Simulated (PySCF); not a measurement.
# CH7PSSi: NMR shifts, electronic excitations and K edges in gas and solvents

Aim: compute the NMR shifts, electronic excitations and K edges of CH7PSSi (`CS[SiH2]P`), and see what a dielectric continuum does where one was used.

Programs: PySCF 2.14.0, with density-fitted response routines of our own. Each step states its level of theory. These are calculated values for one molecule, in the gas phase or a continuum, unless marked as measured. Atoms are numbered from 0 throughout.

## Step 1: The molecule as given

11 atoms, charge 0, multiplicity 1; geometry from: GFN2-xTB.

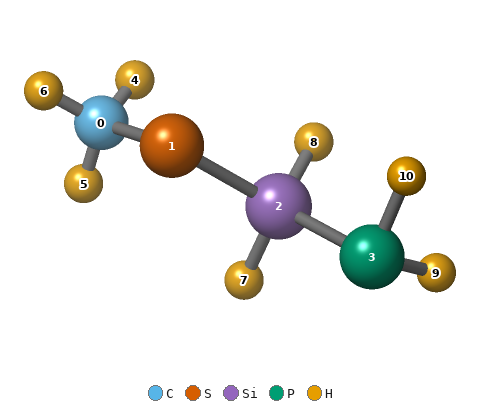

The starting geometry (carbon blue, sulfur orange, silicon purple, phosphorus teal, hydrogen amber), atoms numbered.

## Step 2: Geometry optimisation at PBE0-D3(BJ)/def2-SVP

Job settings and geometry (Å):

```
{"job": {"xc": "PBE0", "basis": "def2-SVP", "d3": "d3bj", "grid": 1, "kind": "geom"}, "charge": 0, "multiplicity": 1}
C     -2.255246    -0.104256     0.077255
S     -0.834797     0.793632     0.772200
Si     0.749963    -0.240103    -0.228943
P      2.686423     0.489823     0.599790
H     -2.269440     0.008543    -1.001412
H     -2.190116    -1.152545     0.347989
H     -3.145914     0.338197     0.510134
H      0.617957    -1.668173     0.067043
H      0.553972    -0.049635    -1.671390
H      3.424012    -0.117891    -0.399414
H      2.668612     1.705079    -0.059297
```

Launch:

```console
$ OMP_NUM_THREADS=1 python probes_run.py task.json out
```

One launch serves the whole session: the jobs run in the order shown.

Log:

```text
step   0  E = -1070.58445529  max force = 0.027042
step   1  E = -1070.58827633  max force = 0.004078
step   2  E = -1070.58843226  max force = 0.000568
step   3  E = -1070.58846012  max force = 0.000533
step   4  E = -1070.58848068  max force = 0.000578
step   5  E = -1070.58849420  max force = 0.000253
optimisation converged
```

It took 54 s on 1 thread, shared host.

Relaxation path:

```
step  energy from step 0 (eV)  largest force component (eV/Å)
   0                   0.0000                          1.3906
   1                  -0.1040                          0.2097
   2                  -0.1082                          0.0292
   3                  -0.1090                          0.0274
   4                  -0.1095                          0.0297
   5                  -0.1099                          0.0130
```

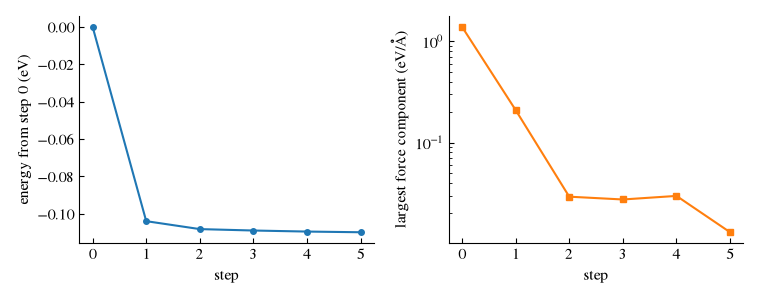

Energy and force, step by step.

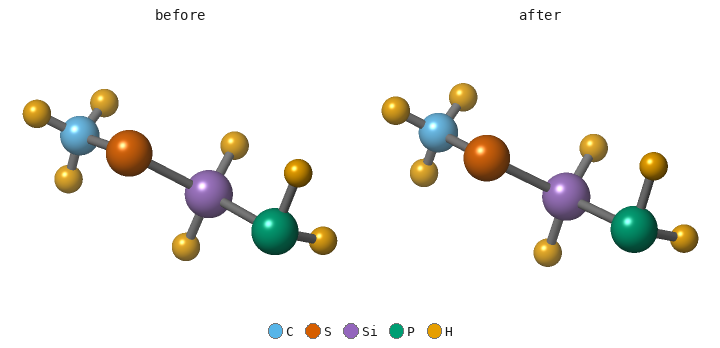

Before and after, at one scale.

Distances of close pairs at the start and the end, largest changes first:

```
  bond  before (Å)  after (Å)  change (Å)
 P3–H9       1.383      1.430      +0.047
P3–H10       1.383      1.429      +0.046
Si2–P3       2.229      2.262      +0.033
Si2–H7       1.464      1.497      +0.032
Si2–H8       1.468      1.498      +0.030
 C0–H4       1.085      1.099      +0.015
 C0–H5       1.085      1.099      +0.015
 C0–H6       1.085      1.098      +0.014
```

The end geometry stands in the next job.

```
                         at the end point                value
  point group (found at 0.08 Å tolerance)                   C1
rotational constants (GHz, main isotopes)  9.362, 1.465, 1.309
                        dipole moment (D)                 2.01
```

## Step 3: Nuclear shieldings: PBE0/pcSseg-1 in chloroform

Job settings and geometry (Å):

```
{"job": {"kind": "nmr", "xc": "PBE0", "basis": "pcSseg-1", "solvent": "chloroform", "pop": true}, "charge": 0, "multiplicity": 1}
C     -2.393679     0.041541     0.039848
S     -0.925427     0.794928     0.811850
Si     0.622589    -0.236946    -0.245437
P      2.562780     0.612277     0.550007
H     -2.418048     0.227803    -1.043336
H     -2.439557    -1.039241     0.234744
H     -3.268781     0.520286     0.499645
H      0.595492    -1.706113     0.039096
H      0.447769    -0.056634    -1.722164
H      3.328022    -0.010222    -0.485469
H      2.414207     1.834121    -0.175333
```

Method: GIAO PBE0/pcSseg-1 NMR shielding, non-relativistic, IEF-PCM chloroform.

Log:

```text
coarse grid: 10304 points
cycle   1  E = -1070.8465403057  dE =  5.117e-04  |g| = 2.230e-01  |ddm| = 2.887e+00
cycle   2  E = -1070.8493227900  dE = -2.782e-03  |g| = 2.075e-01  |ddm| = 5.606e-01
cycle   3  E = -1070.8611264315  dE = -1.180e-02  |g| = 2.900e-02  |ddm| = 2.865e-01
cycle   4  E = -1070.8613192302  dE = -1.928e-04  |g| = 9.229e-03  |ddm| = 3.738e-02
cycle   5  E = -1070.8613419013  dE = -2.267e-05  |g| = 3.266e-03  |ddm| = 1.316e-02
cycle   6  E = -1070.8613443477  dE = -2.446e-06  |g| = 7.478e-04  |ddm| = 3.553e-03
final grid: 84416 points
cycle   7  E = -1070.8867352060  dE = -1.327e-05  |g| = 5.256e-03  |ddm| = 1.979e-02
cycle   8  E = -1070.8867319467  dE =  3.259e-06  |g| = 6.313e-03  |ddm| = 1.000e-02
cycle   9  E = -1070.8867418019  dE = -9.855e-06  |g| = 3.690e-04  |ddm| = 5.465e-03
cycle  10  E = -1070.8867418353  dE = -3.348e-08  |g| = 8.192e-05  |ddm| = 4.733e-04
cycle  11  E = -1070.8867418370  dE = -1.638e-09  |g| = 2.291e-05  |ddm| = 1.255e-04
cycle  12  E = -1070.8867418371  dE = -1.755e-10  |g| = 5.578e-06  |ddm| = 3.878e-05
converged SCF energy = -1070.8867418371

GIAO shielding tensors (ppm)
atom      isotropic    diamagn.    paramagn.     s11        s22        s33       span
  0 C      168.533     249.745     -81.212    156.512    158.526    190.561     34.049
  1 S      713.547    1059.240    -345.693    614.117    632.175    894.349    280.232
  2 Si     368.450     879.966    -511.516    331.103    340.052    434.196    103.093
  3 P      603.526     966.705    -363.180    541.256    591.728    677.594    136.338
  4 H       29.223      29.512      -0.289     23.777     27.045     36.848     13.070
  5 H       29.161      29.373      -0.212     23.666     26.914     36.903     13.237
  6 H       29.045      28.002       1.042     23.097     26.098     37.940     14.843
  7 H       26.352      29.206      -2.854     22.661     24.819     31.576      8.915
  8 H       26.026      29.670      -3.644     22.078     24.857     31.144      9.066
  9 H       29.309      28.295       1.014     24.277     25.783     37.866     13.588
 10 H       29.221      28.892       0.330     23.824     27.000     36.840     13.016
```

It took 28 s on 1 thread, shared host.

Shifts follow as δ = σ(reference) − σ, with reference shieldings (ppm) from runs at the same level and on the same kind of geometry: ¹H TMS 31.25, ¹³C TMS 185.2, ²⁹Si TMS 351.9, ³¹P PH3 585.9, ³³S CS2 495. The references are single molecules in the same continuum, so shifts against H2O, NH3, PH3, H3PO4 or CFCl3 are not on the usual liquid scales and can be off by tens of ppm. Atoms listed in one row are averaged.

```
     atoms                              environment  σ (ppm)  δ (ppm)
        C0                methyl carbon bonded to S    168.5     16.6
    H7, H8     hydrogen on a silicon bonded to P, S    26.19     5.06
H4, H5, H6  hydrogen on a methyl carbon bonded to S    29.14     2.10
   H9, H10    hydrogen on a phosphorus bonded to Si    29.27     1.98
        S1                   sulfur bonded to C, Si      714     -218
       Si2              silicon bonded to P, S, 2 H    368.5    -16.6
        P3             phosphorus bonded to Si, 2 H    603.5    -17.6
```

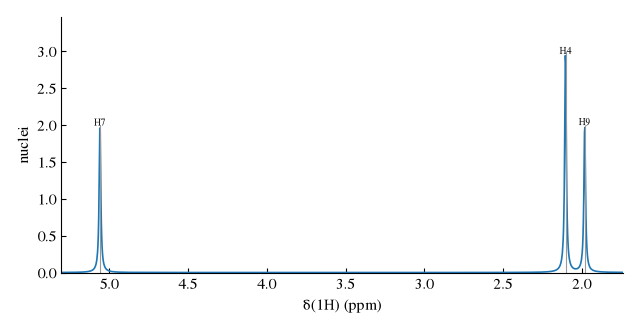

¹H lines at the computed shifts, without couplings. Lines are broadened to a width of 0.01 ppm (Lorentzian).

Charges from the same density, by scheme (e):

```
atoms  Mulliken    IAO  Hirshfeld  ESP fit
   C0     -0.41  -0.49      -0.11    -0.54
   S1     -0.33  -0.19      -0.12    -0.23
  Si2      0.42   0.50       0.25     0.36
   P3     -0.26  -0.11      -0.03    -0.36
```

Hirshfeld charges:

```
atom  value (e)
  C0      -0.11
  S1      -0.12
 Si2       0.25
  P3      -0.03
  H4       0.05
  H5       0.05
  H6       0.06
  H7      -0.08
  H8      -0.08
  H9       0.00
 H10       0.00
```

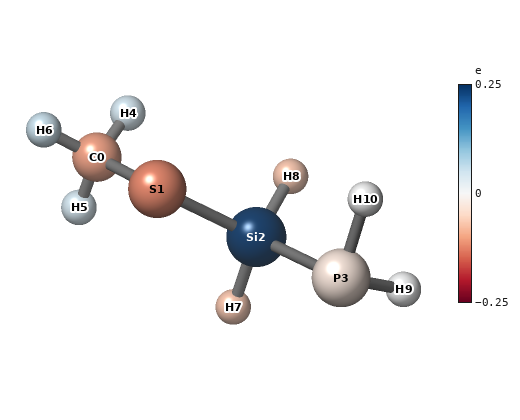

Hirshfeld charges, as colours on the atoms.

Mayer bond orders: C0–S1 0.98, S1–Si2 0.96, Si2–P3 0.99.

## Step 4: NMR shieldings: PBE0/pcSseg-1 in dichloromethane

The job, as its differences from that of step 3:

```diff
@@ -1,2 +1,2 @@
-{"job": {"kind": "nmr", "xc": "PBE0", "basis": "pcSseg-1", "solvent": "chloroform", "pop": true}, "charge": 0, "multiplicity": 1}
+{"job": {"kind": "nmr", "xc": "PBE0", "basis": "pcSseg-1", "solvent": "dichloromethane", "pop": false}, "charge": 0, "multiplicity": 1}
 C     -2.393679     0.041541     0.039848
```

Level: GIAO PBE0/pcSseg-1 NMR shielding, non-relativistic, IEF-PCM dichloromethane.

Log:

```text
coarse grid: 10304 points
cycle   1  E = -1070.8477882737  dE = -6.779e-04  |g| = 2.212e-01  |ddm| = 2.887e+00
cycle   2  E = -1070.8508512885  dE = -3.063e-03  |g| = 2.031e-01  |ddm| = 5.464e-01
cycle   3  E = -1070.8620270232  dE = -1.118e-02  |g| = 2.870e-02  |ddm| = 2.753e-01
cycle   4  E = -1070.8622148114  dE = -1.878e-04  |g| = 9.317e-03  |ddm| = 3.597e-02
cycle   5  E = -1070.8622374137  dE = -2.260e-05  |g| = 3.203e-03  |ddm| = 1.268e-02
cycle   6  E = -1070.8622397478  dE = -2.334e-06  |g| = 7.032e-04  |ddm| = 3.469e-03
final grid: 84416 points
cycle   7  E = -1070.8876285031  dE = -1.322e-05  |g| = 5.331e-03  |ddm| = 1.984e-02
cycle   8  E = -1070.8876252756  dE =  3.227e-06  |g| = 6.376e-03  |ddm| = 1.008e-02
cycle   9  E = -1070.8876353020  dE = -1.003e-05  |g| = 3.661e-04  |ddm| = 5.444e-03
cycle  10  E = -1070.8876353347  dE = -3.270e-08  |g| = 8.138e-05  |ddm| = 4.742e-04
cycle  11  E = -1070.8876353363  dE = -1.627e-09  |g| = 2.135e-05  |ddm| = 1.210e-04
cycle  12  E = -1070.8876353365  dE = -1.532e-10  |g| = 5.689e-06  |ddm| = 3.694e-05
converged SCF energy = -1070.8876353365

GIAO shielding tensors (ppm)
atom      isotropic    diamagn.    paramagn.     s11        s22        s33       span
  0 C      168.630     249.748     -81.118    156.554    158.518    190.818     34.264
  1 S      715.266    1059.335    -344.068    615.653    634.113    896.033    280.380
  2 Si     368.306     879.974    -511.667    331.125    340.021    433.773    102.649
  3 P      603.980     966.806    -362.826    541.457    592.847    677.635    136.179
  4 H       29.188      29.466      -0.278     23.729     26.998     36.837     13.107
  5 H       29.130      29.331      -0.200     23.621     26.877     36.893     13.273
  6 H       29.025      27.972       1.053     23.060     26.070     37.945     14.886
  7 H       26.343      29.205      -2.862     22.642     24.817     31.570      8.928
  8 H       26.011      29.652      -3.641     22.051     24.840     31.141      9.090
  9 H       29.240      28.260       0.980     24.180     25.689     37.851     13.671
 10 H       29.182      28.893       0.289     23.768     26.942     36.837     13.069
```

Run time: 22 s. Hardware: 1 thread, shared host.

This run: δ C0 16.7, S1 -220, Si2 -16.5, P3 -17.5, H7 5.07, H4 2.13 ppm (means over like atoms).

[end of part 1 of 2]
